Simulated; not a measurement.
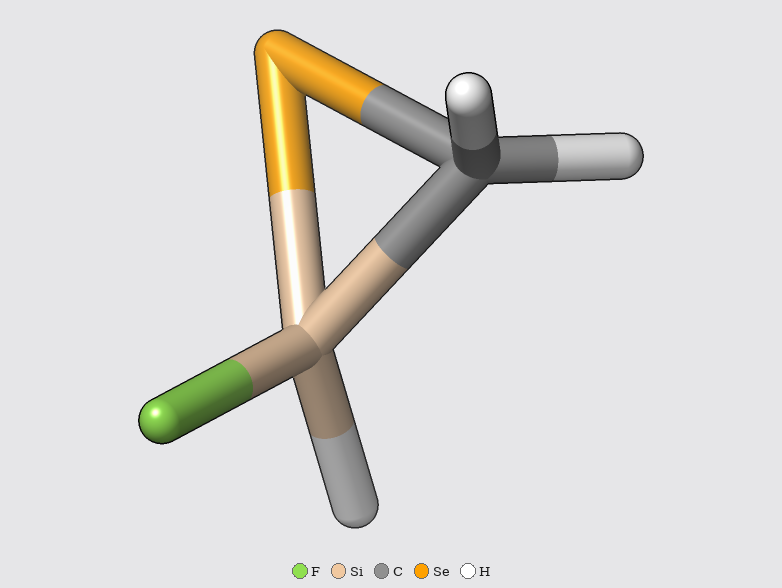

The geometry was computed by an optimisation with PBE-D4/def2-SVP. No frequency run is at hand to confirm it as a minimum. Properties computed with RKS PBE-D4/def2-SVP.

Q: Estimate the dispersion correction.

A: −16.0 kJ/mol.

Q: What is the dipole moment?

A: 1.52 D.

Run time: the run behind this (7 atoms in its input) needed 13 s (wall time) on 2 threads of Arm Neoverse V1. The host was shared with other jobs. The program was a development build.
